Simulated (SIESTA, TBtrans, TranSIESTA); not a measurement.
# 7 atomic layers of InAs(001), As-terminated, between Mo(100) leads (relaxed at zero bias, lead layers held): electron transport, part 3 of 4

A study of how the conductance of 7 atomic layers of InAs(001), As-terminated, between Mo(100) leads (relaxed at zero bias, lead layers held) changes with the level of theory. The current runs along the third cell vector; the first and last atoms are layers of the leads.

SIESTA 5.4.2, TranSIESTA 5.4.2 and TBtrans 5.4.2; PBE, numerical atomic orbitals (DZP), PseudoDojo norm-conserving files converted to PSML; other levels are named step by step (the session's first sound run).

So far. Step 4 (The junction at zero bias): The cycle met its tolerances with 243 electrons missing, so this case is not a sound solution and its transmission is not used. The charge balance is the check that shows it. Step 5 (Self-consistent junction, 0 V, case periodic cell): Counted from each run's Fermi level, the end layer's on-site energies lie 0.0040 eV from those of the bulk electrode, a small step on average.

**6. T(E) at 0 V**

This step: PBE, numerical atomic orbitals (DZP), PseudoDojo norm-conserving files converted to PSML; Hamiltonian of the periodic cell between leads' self-energies (TBtrans 5.4.2).

T(E) comes from the Green function of the saved Hamiltonian with both leads attached, energy by energy.

File TBT.fdf:

```
TS.Voltage 0 eV
TBT.HS DEV.TSHS
%block TBT.k
  12 0 0 0.0
  0 12 0 0.0
  0 0 1 0.0
%endblock TBT.k
%block TBT.Contour.line
  from -0.62 eV to 0.62 eV
  delta 0.04 eV
  method mid-rule
%endblock TBT.Contour.line
TBT.T.Bulk true
TBT.DOS.Gf true
TBT.T.Eig 0
TBT.Elecs.Eta 0.0001 eV
%include DEV.fdf
```

Run with:

```console
$ OMP_NUM_THREADS=1 mpirun -n 4 tbtrans TBT.fdf > periodic.tbt0.out
```

The log of the run:

```text
[set-up: chosen lines alone; mixer, timer, moment and ruler lines and repeats of a warning are left out throughout]
                           *  WELCOME TO TBtrans  *
reinit: Reading from file TBT.fdf
reinit: System Label: DEV
tbt: Number of transport k-points = 74
tbt: Electronic temperature (reference)             =  300.0000 K
tbt: No applied bias
tbt:           >> Electrodes <<
tbt: >> Left
tbt:   Chemical shift                               =    0.000000 eV
tbt:   Electronic temperature                       =  300.000000 K
tbt:   Electrode self-energy imaginary Eta          =  0.1000E-03 eV
tbt: >> Right
tbt:   Chemical shift                               =    0.000000 eV
tbt:   Electronic temperature                       =  300.000000 K
tbt:   Electrode self-energy imaginary Eta          =  0.1000E-03 eV
ts:              >> TBtrans contour <<
 Left principal cell is extending out with 128 elements:
    Atom 7 connects with atom 1
    Orbital 122 connects with orbital 8
    Hamiltonian value: |H(122,7608)|@R=2 =  0.431E-06 eV
    Overlap          :  S(122,7608)|@R=2 = -0.528E-11
 Right principal cell is extending out with 128 elements:
    Atom 1 connects with atom 7
    Orbital 8 connects with orbital 122
    Hamiltonian value: |H(8,11522)|@R=-2 =  0.431E-06 eV
    Overlap          :  S(8,11522)|@R=-2 = -0.528E-11
Region (17): [A]-device
  [ 9 -- 25 ]
  [ 1 -- 8 ]
  [ 9 -- 14 ]
  [ 26 -- 33 ]
  [ 18 -- 25 ]
Region (3): [TRI] device region
tbt: [memory] sum of electrode and sparse: 18.859 MB
tbt: Estimated file size of DEV.TBT.nc: 5.461 MB
[...]
Currents (ensure entire Fermi function window):
Left -> Right, V [V] / I [A]:  0.00000     V /  0.00000     A
Left -> Right, V [V] / P [W]:  0.00000     V /  0.00000     W
```

Wall time 3.8 min (4 MPI ranks of Arm Neoverse V1, shared host); peak memory 0.26 GiB.

Numbers from this step:

| Quantity | Value |
| --- | --- |
| transmission at the Fermi level | 0.1180 |
| open channels of the lead | 3.318 |
| conductance | 0.1235 G₀ |
| conductance per area | 4.79e13 S/m² |

One spin. The transmission by energy, zero at the Fermi level:

```tsv
energy (eV)	transmission
-0.600	0.104
-0.520	0.0805
-0.440	0.144
-0.400	0.132
-0.360	0.168
-0.320	0.150
-0.240	0.170
-0.160	0.177
-0.120	0.169
-0.040	0.150
0.000	0.118
0.040	0.0982
0.120	0.110
0.160	0.118
0.240	0.107
0.320	0.147
0.400	0.138
0.440	0.137
0.520	0.150
0.600	0.198
```

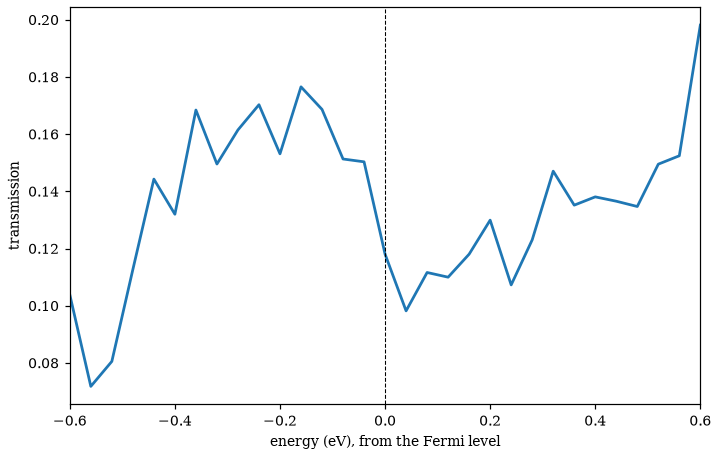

Transmission against energy.

At the mean Fermi level; k in fractions of b1, b2. Transmission by k, the first 40 of 74 rows:

```tsv
k1	k2	weight	t
-0.4167	0	0.01389	3.26e-4
-0.3333	0	0.01389	0.484
-0.25	0	0.01389	0.8275
-0.1667	0	0.01389	0.2085
-0.08333	0	0.01389	0.01239
0	0	0.006944	0.003229
0.5	0	0.006944	1.79e-7
-0.4167	0.08333	0.01389	0.04291
-0.3333	0.08333	0.01389	0.1368
-0.25	0.08333	0.01389	0.4821
-0.1667	0.08333	0.01389	0.3924
-0.08333	0.08333	0.01389	0.08188
0	0.08333	0.01389	0.01092
0.08333	0.08333	0.01389	0.08188
0.1667	0.08333	0.01389	0.3924
0.25	0.08333	0.01389	0.4821
0.3333	0.08333	0.01389	0.1368
0.4167	0.08333	0.01389	0.04291
0.5	0.08333	0.01389	3.75e-8
-0.4167	0.1667	0.01389	0.01715
-0.3333	0.1667	0.01389	0.001562
-0.25	0.1667	0.01389	5.44e-4
-0.1667	0.1667	0.01389	0.05834
-0.08333	0.1667	0.01389	0.4409
0	0.1667	0.01389	0.3232
0.08333	0.1667	0.01389	0.4409
0.1667	0.1667	0.01389	0.05834
0.25	0.1667	0.01389	5.44e-4
0.3333	0.1667	0.01389	0.001562
0.4167	0.1667	0.01389	0.01715
0.5	0.1667	0.01389	8.68e-10
-0.4167	0.25	0.01389	0.004443
-0.3333	0.25	0.01389	0.001483
-0.25	0.25	0.01389	2.50e-4
-0.1667	0.25	0.01389	7.44e-4
-0.08333	0.25	0.01389	0.5522
0	0.25	0.01389	0.7966
0.08333	0.25	0.01389	0.5522
0.1667	0.25	0.01389	7.44e-4
0.25	0.25	0.01389	2.50e-4
```

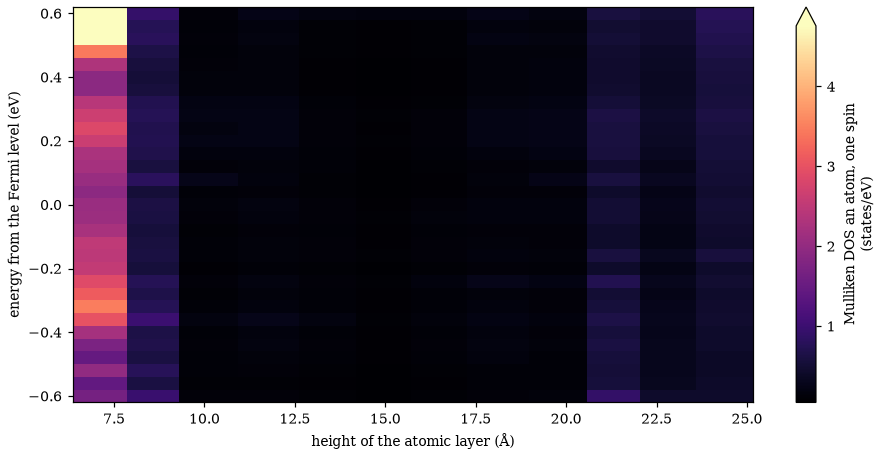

Mulliken DOS an atom, one spin over height of the atomic layer and energy from the Fermi level.

One spin. Open channels of the lead against energy, zero at the Fermi level:

```tsv
energy (eV)	open channels of the lead
-0.600	3.23
-0.520	3.12
-0.440	3.07
-0.400	3.23
-0.320	3.46
-0.240	3.35
-0.160	3.29
-0.120	3.18
-0.040	3.32
0.000	3.32
0.040	3.37
0.120	3.49
0.160	3.82
0.240	4.34
0.320	4.48
0.400	4.60
0.440	4.60
0.520	5.09
0.600	5.04
```

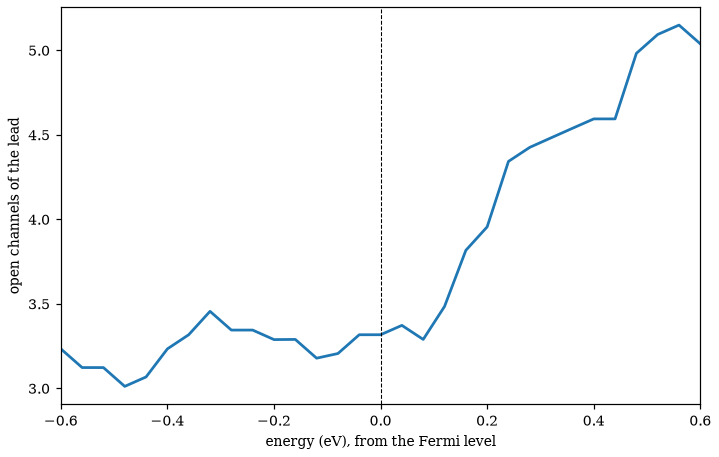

Open channels of the lead against energy.

One spin; device region. Density of states, device against energy, zero at the Fermi level; read off at these points:

```tsv
energy (eV)	density of states, device (states/eV)
-0.600	9.47
-0.520	8.59
-0.440	8.44
-0.400	9.02
-0.360	12.0
-0.320	11.9
-0.240	11.4
-0.160	10.0
-0.120	9.11
-0.040	8.88
0.000	8.97
0.040	7.86
0.120	8.84
0.160	9.76
0.240	11.4
0.320	10.3
0.400	8.43
0.440	9.36
0.520	15.4
0.600	18.3
```

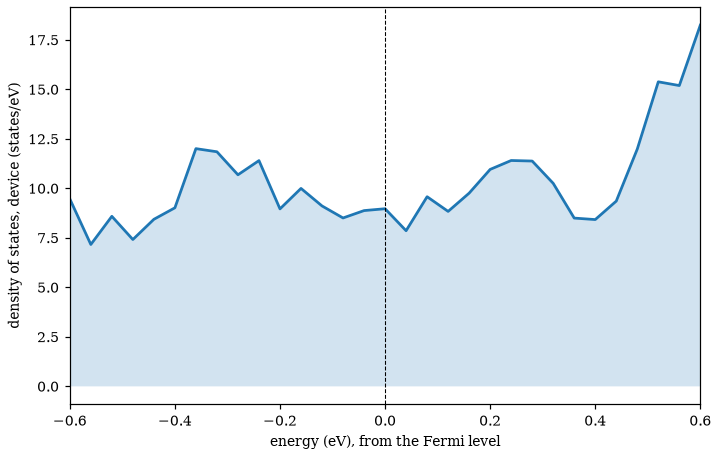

Density of states, device against energy.

The conductance is 0.124 G0. The layers next to the electrodes carry up to 3.8 times the density of states of their neighbours, as a mean over the energy window, which a clean join to the bulk electrodes would not give, so these densities of states aren't the junction's own. In two junctions of this kind that were run again with their own Hamiltonian in the electrode layers, the excess vanished and the conductance moved by 4 and 5 % (one of them with a smaller broadening too); single k-points can move more. By hand: With G0 = 2e²/h = 77.48 µS, G = 0.124 × 77.48 µS = 9.57 µS, a resistance of 104 kΩ a cell. Per area that is a resistance of 0.0209 Ω µm².

**7. Self-consistent junction, 0 V, case basis SZP, periodic cell**

This step: PBE, numerical atomic orbitals (SZP), PseudoDojo norm-conserving files converted to PSML; periodic run of the junction (SIESTA 5.4.2).

Changed here: basis SZP, periodic cell. A smaller basis is cheaper as a rule and a larger one more complete; the conductance shows what that is worth. The electrode was run again at this level first.

File DEV.fdf:

```
SystemLabel DEV
NumberOfAtoms 33
NumberOfSpecies 3
%block ChemicalSpeciesLabel
  1 42 Mo
  2 33 As
  3 49 In
%endblock ChemicalSpeciesLabel
LatticeConstant 1.0 Ang
%block LatticeVectors
  4.468915 0.000000 0.000000
  0.000000 4.468915 0.000000
  0.000000 0.000000 31.477315
%endblock LatticeVectors
AtomicCoordinatesFormat Ang
%block AtomicCoordinatesAndAtomicSpecies
  0.000000 0.000000 0.790000 1
  2.234457 2.234457 0.790000 1
  2.234457 0.000000 2.370000 1
  0.000000 2.234457 2.370000 1
  0.000000 0.000000 3.950000 1
  2.234457 2.234457 3.950000 1
  2.234457 0.000000 5.530000 1
  0.000000 2.234457 5.530000 1
  -0.000001 -0.000001 7.077742 1
  2.234457 2.234457 7.138904 1
  2.234457 -0.000001 8.624289 1
  -0.000001 2.234457 8.589062 1
  -0.000000 -0.000000 10.002735 2
  2.234457 -0.000000 11.840691 3
  2.234457 2.234457 13.402746 2
  -0.000000 2.234457 14.948333 3
  -0.000000 -0.000000 16.492995 2
  2.234457 -0.000000 18.051161 3
  2.234456 2.234457 19.880033 2
  2.234456 -0.000001 21.262257 1
  -0.000000 2.234455 21.298899 1
  -0.000001 -0.000002 22.752733 1
  2.234456 2.234456 22.815861 1
  2.234457 -0.000001 24.372279 1
  -0.000001 2.234457 24.366807 1
  0.000000 0.000000 25.947315 1
  2.234457 2.234457 25.947315 1
  2.234457 0.000000 27.527315 1
  0.000000 2.234457 27.527315 1
  0.000000 0.000000 29.107315 1
  2.234457 2.234457 29.107315 1
  2.234457 0.000000 30.687315 1
  0.000000 2.234457 30.687315 1
%endblock AtomicCoordinatesAndAtomicSpecies
XC.Functional GGA
XC.Authors PBE
PAO.BasisSize SZP
PAO.EnergyShift 0.01 Ry
PAO.SplitNorm 0.15
Mesh.Cutoff 300 Ry
ElectronicTemperature 300 K
Spin non-polarized
MaxSCFIterations 200
SCF.MustConverge true
SCF.DM.Tolerance 0.0001
SCF.H.Tolerance 0.001 eV
SCF.Mixer.Method Pulay
SCF.Mixer.Weight 0.05
SCF.Mixer.History 10
WriteMullikenPop 1
%block kgrid.MonkhorstPack
  6 0 0 0.0
  0 6 0 0.0
  0 0 2 0.0
%endblock kgrid.MonkhorstPack
%block TS.Elecs
  Left
  Right
%endblock TS.Elecs
%block TS.Elec.Left
  HS ELEC.TSHS
  DM-init bulk
  chemical-potential Left
  semi-inf-direction -A3
  electrode-position 1
  bulk true
  Eta 0.0001 eV
  Out-of-core true
  tbt.Out-of-core false
%endblock TS.Elec.Left
%block TS.Elec.Right
  HS ELEC.TSHS
  DM-init bulk
  chemical-potential Right
  semi-inf-direction +A3
  electrode-position end -1
  bulk true
  Eta 0.0001 eV
  Out-of-core true
  tbt.Out-of-core false
%endblock TS.Elec.Right
%block TS.ChemPots
  Left
  Right
%endblock TS.ChemPots
%block TS.ChemPot.Left
  mu V/2
  contour.eq
    begin
      C-Left
      T-Left
    end
%endblock TS.ChemPot.Left
%block TS.Contour.C-Left
  part circle
  from -80.0 eV + V/2 to -10 kT + V/2
  points 40
  method g-legendre
%endblock TS.Contour.C-Left
%block TS.Contour.T-Left
  part tail
  from prev to inf
  points 10
  method g-fermi
%endblock TS.Contour.T-Left
%block TS.ChemPot.Right
  mu -V/2
  contour.eq
    begin
      C-Right
      T-Right
    end
%endblock TS.ChemPot.Right
%block TS.Contour.C-Right
  part circle
  from -80.0 eV - V/2 to -10 kT - V/2
  points 40
  method g-legendre
%endblock TS.Contour.C-Right
%block TS.Contour.T-Right
  part tail
  from prev to inf
  points 10
  method g-fermi
%endblock TS.Contour.T-Right
TS.Elecs.Neglect.Principal true
TS.Contours.Eq.Pole 2.5 eV
%block TS.Contours.nEq
  neq
%endblock TS.Contours.nEq
%block TS.Contour.nEq.neq
  part line
  from -|V|/2 - 5 kT to |V|/2 + 5 kT
  delta 0.02 eV
  method mid-rule
%endblock TS.Contour.nEq.neq
Diag.ParallelOverK true
SaveElectrostaticPotential true
DM.UseSaveDM true
SolutionMethod diagon
TS.HS.Save true
```

Run with:

```console
$ OMP_NUM_THREADS=1 mpirun -n 4 siesta DEV.fdf > szp.scf0.out
```

The log of the run:

```text
[...]
initatomlists: Number of atoms, orbitals, and projectors:     33   436   594
siesta: k-grid: Number of k-points = 46
Attempting to read DM from file... Failed...
InitMesh: MESH = 48 x 48 x 360 = 829440
[...]
iscf     Eharris(eV)        E_KS(eV)     FreeEng(eV)     dDmax    Ef(eV) dHmax(eV)
[...]
scf:   26   -66655.187056   -66655.187054   -66655.226075  0.000024 -3.460805  0.001661
   scf:   27   -66655.187056   -66655.187055   -66655.226075  0.000021 -3.460805  0.001269
   scf:   28   -66655.187058   -66655.187056   -66655.226075  0.000020 -3.460833  0.001053
   scf:   29   -66655.187058   -66655.187057   -66655.226075  0.000017 -3.460873  0.000776
[...]
SCF Convergence by DM+H criterion
max |DM_out - DM_in|         :     0.0000172739
max |H_out - H_in|      (eV) :     0.0007756127
SCF cycle converged after 29 iterations
siesta:         Total =  -66655.187057
siesta:         Fermi =      -3.460873
Job completed
```

The job ended after 3 min (4 MPI ranks; peak memory 1.4 GiB).

Counted from each run's Fermi level, the end layer's on-site energies lie 0.0036 eV from those of the bulk electrode, a small step on average.

**8. T(E) at 0 V (run 2)**

This step: PBE, numerical atomic orbitals (SZP), PseudoDojo norm-conserving files converted to PSML; Hamiltonian of the periodic cell between leads' self-energies (TBtrans 5.4.2).

TBT.fdf is that of step 6.

Run with:

```console
$ OMP_NUM_THREADS=1 mpirun -n 4 tbtrans TBT.fdf > szp.tbt0.out
```

The log of the run:

```text
[set-up: chosen lines alone; mixer, timer, moment and ruler lines and repeats of a warning are left out throughout]
                           *  WELCOME TO TBtrans  *
reinit: Reading from file TBT.fdf
reinit: System Label: DEV
tbt: Number of transport k-points = 74
tbt: Electronic temperature (reference)             =  300.0000 K
tbt: No applied bias
tbt:           >> Electrodes <<
tbt: >> Left
tbt:   Chemical shift                               =    0.000000 eV
tbt:   Electronic temperature                       =  300.000000 K
[...]
Overlap          :  S(85,5207)|@R=2 = -0.528E-11
 Right principal cell is extending out with 128 elements:
    Atom 1 connects with atom 7
    Orbital 7 connects with orbital 85
    Hamiltonian value: |H(7,7885)|@R=-2 =  0.431E-06 eV
    Overlap          :  S(7,7885)|@R=-2 = -0.528E-11
Region (17): [A]-device
  [ 9 -- 25 ]
  [ 1 -- 8 ]
  [ 9 -- 14 ]
  [ 26 -- 33 ]
  [ 18 -- 25 ]
Region (3): [TRI] device region
tbt: [memory] sum of electrode and sparse: 10.313 MB
tbt: Estimated file size of DEV.TBT.nc: 3.850 MB
[...]
Currents (ensure entire Fermi function window):
Left -> Right, V [V] / I [A]:  0.00000     V /  0.00000     A
Left -> Right, V [V] / P [W]:  0.00000     V /  0.00000     W
```

It took 77 s on 4 MPI ranks; peak memory 0.23 GiB.

One spin. Table of transmission by energy, zero at the Fermi level:

```tsv
energy (eV)	transmission
-0.600	0.0786
-0.480	0.109
-0.440	0.146
-0.320	0.147
-0.240	0.181
-0.200	0.148
-0.160	0.183
-0.080	0.150
0.000	0.121
0.080	0.115
0.200	0.134
0.280	0.133
0.320	0.0880
0.480	0.137
0.600	0.197
```

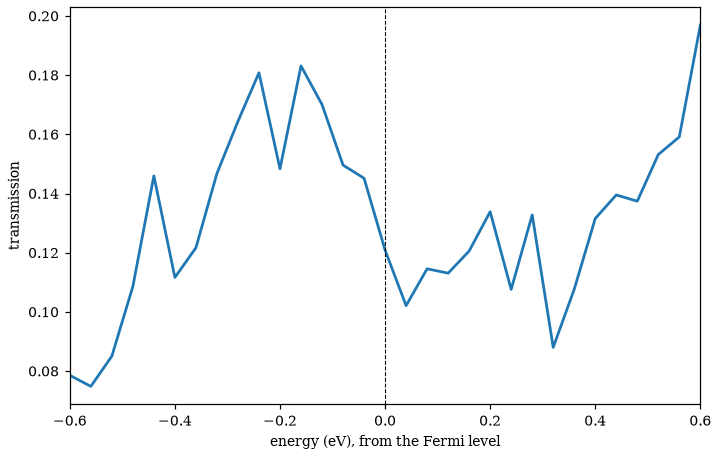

Transmission against energy.

The conductance is 0.125 G0, 0.83 % over that of the case periodic cell. Per area that is a resistance of 0.0207 Ω µm².

**9. Self-consistent junction, 0 V, case functional LDA, periodic cell**

This step: LDA, numerical atomic orbitals (DZP), PseudoDojo norm-conserving files converted to PSML; periodic run of the junction (SIESTA 5.4.2).

Changed here: functional LDA, periodic cell. The functional moves the levels of the channel against the Fermi level. The electrode was run again at this level first.

Edit DEV.fdf of step 7 so:

```diff
@@ -50,5 +50,5 @@
 %endblock AtomicCoordinatesAndAtomicSpecies
-XC.Functional GGA
-XC.Authors PBE
-PAO.BasisSize SZP
+XC.Functional LDA
+XC.Authors PW92
+PAO.BasisSize DZP
 PAO.EnergyShift 0.01 Ry
```

Run with:

```console
$ OMP_NUM_THREADS=1 mpirun -n 4 siesta DEV.fdf > lda.scf0.out
```

The log of the run:

```text
[...]
initatomlists: Number of atoms, orbitals, and projectors:     33   620   594
siesta: k-grid: Number of k-points = 46
Attempting to read DM from file... Failed...
InitMesh: MESH = 48 x 48 x 360 = 829440
[...]
iscf     Eharris(eV)        E_KS(eV)     FreeEng(eV)     dDmax    Ef(eV) dHmax(eV)
[...]
scf:   25   -66698.455029   -66698.455030   -66698.494881  0.000046 -3.711795  0.003043
   scf:   26   -66698.455030   -66698.455030   -66698.494882  0.000029 -3.711830  0.002250
   scf:   27   -66698.455031   -66698.455031   -66698.494882  0.000028 -3.711903  0.001124
   scf:   28   -66698.455031   -66698.455031   -66698.494882  0.000009 -3.711933  0.000984
[...]
SCF Convergence by DM+H criterion
max |DM_out - DM_in|         :     0.0000090125
max |H_out - H_in|      (eV) :     0.0009839711
SCF cycle converged after 28 iterations
siesta:         Total =  -66698.455031
siesta:         Fermi =      -3.711933
Job completed
```

It took 6.1 min on 4 MPI ranks; peak memory 1.7 GiB.

Counted from each run's Fermi level, the end layer's on-site energies lie 0.0050 eV from those of the bulk electrode, a small step on average. The largest force on an atom between the electrode layers is 0.46 eV/Å.

**10. T(E) at 0 V (run 3)**

This step: LDA, numerical atomic orbitals (DZP), PseudoDojo norm-conserving files converted to PSML; Hamiltonian of the periodic cell between leads' self-energies (TBtrans 5.4.2).

TBT.fdf is that of step 8.

Run with:

```console
$ OMP_NUM_THREADS=1 mpirun -n 4 tbtrans TBT.fdf > lda.tbt0.out
```

The log of the run:

```text
[set-up: chosen lines alone; mixer, timer, moment and ruler lines and repeats of a warning are left out throughout]
                           *  WELCOME TO TBtrans  *
reinit: Reading from file TBT.fdf
reinit: System Label: DEV
tbt: Number of transport k-points = 74
tbt: Electronic temperature (reference)             =  300.0000 K
tbt: No applied bias
tbt:           >> Electrodes <<
tbt: >> Left
tbt:   Chemical shift                               =    0.000000 eV
tbt:   Electronic temperature                       =  300.000000 K
[...]
tbt:   Electronic temperature                       =  300.000000 K
tbt:   Electrode self-energy imaginary Eta          =  0.1000E-03 eV
ts:              >> TBtrans contour <<
 Left principal cell is perfect!
 Right principal cell is perfect!
Region (17): [A]-device
  [ 9 -- 25 ]
  [ 1 -- 8 ]
  [ 9 -- 14 ]
  [ 26 -- 33 ]
  [ 18 -- 25 ]
Region (3): [TRI] device region
tbt: [memory] sum of electrode and sparse: 18.463 MB
tbt: Estimated file size of DEV.TBT.nc: 5.461 MB
[...]
Currents (ensure entire Fermi function window):
Left -> Right, V [V] / I [A]:  0.00000     V /  0.00000     A
Left -> Right, V [V] / P [W]:  0.00000     V /  0.00000     W
```

Wall time 3.8 min (4 MPI ranks); peak memory 0.26 GiB.

One spin. The transmission by energy, zero at the Fermi level:

```tsv
energy (eV)	transmission
-0.600	0.121
-0.520	0.0938
-0.400	0.144
-0.360	0.167
-0.320	0.150
-0.240	0.189
-0.160	0.182
-0.120	0.160
-0.040	0.144
0.000	0.109
0.040	0.0994
0.120	0.116
0.200	0.124
0.240	0.0954
0.320	0.150
0.400	0.143
0.520	0.158
0.600	0.219
```

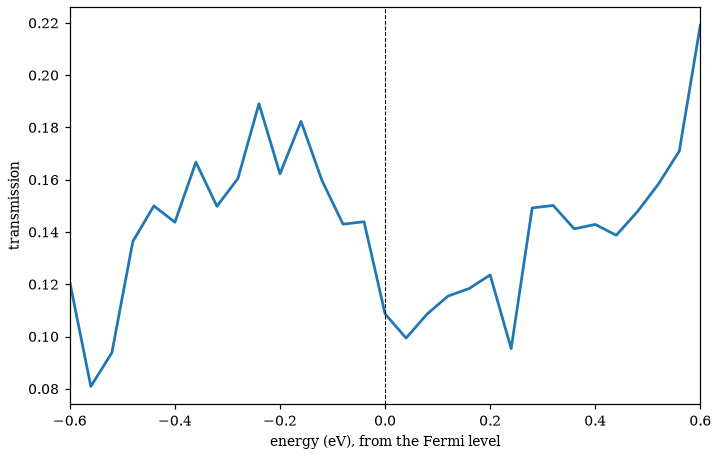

Transmission against energy.

The conductance is 0.118 G0, 4.3 % under that of the case periodic cell. Per area that is a resistance of 0.0218 Ω µm².

**11. Self-consistent junction, 0 V**

This step: PBE, numerical atomic orbitals (DZP), PseudoDojo norm-conserving files converted to PSML; periodic run of the junction (SIESTA 5.4.2).

 The transverse mesh named in this case acts in the transmission step alone.

Edit DEV.fdf of step 9 so:

```diff
@@ -50,4 +50,4 @@
 %endblock AtomicCoordinatesAndAtomicSpecies
-XC.Functional LDA
-XC.Authors PW92
+XC.Functional GGA
+XC.Authors PBE
 PAO.BasisSize DZP
```

Run with:

```console
$ OMP_NUM_THREADS=1 mpirun -n 4 siesta DEV.fdf > dense.scf0.out
```

The log of the run:

```text
[...]
initatomlists: Number of atoms, orbitals, and projectors:     33   620   594
siesta: k-grid: Number of k-points = 46
Attempting to read DM from file... Failed...
InitMesh: MESH = 48 x 48 x 360 = 829440
[...]
iscf     Eharris(eV)        E_KS(eV)     FreeEng(eV)     dDmax    Ef(eV) dHmax(eV)
[...]
scf:   27   -66661.337156   -66661.337154   -66661.377556  0.000035 -3.473699  0.002349
   scf:   28   -66661.337160   -66661.337157   -66661.377556  0.000047 -3.473716  0.001362
   scf:   29   -66661.337160   -66661.337159   -66661.377557  0.000024 -3.473778  0.001054
   scf:   30   -66661.337160   -66661.337159   -66661.377557  0.000011 -3.473800  0.000777
[...]
SCF Convergence by DM+H criterion
max |DM_out - DM_in|         :     0.0000108271
max |H_out - H_in|      (eV) :     0.0007766723
SCF cycle converged after 30 iterations
siesta:         Total =  -66661.337159
siesta:         Fermi =      -3.473800
Job completed
```

The job ended after 7 min (4 MPI ranks; peak memory 1.7 GiB).

Counted from each run's Fermi level, the end layer's on-site energies lie 0.0040 eV from those of the bulk electrode, a small step on average.

[end of part 3 of 4]

[Logs are printed without paths, hosts, clocks, repeated set-up lines and the standing remarks that a program may print on its own settings, such as how far it seeks lower states.]

[Hosts, paths, dates, database ids (printed as entryN), source tags and the programs' standing remarks are cut or masked in the printed files.]

[The hand estimate by Mott's formula is printed only where it lies within 25 % of the full integral.]
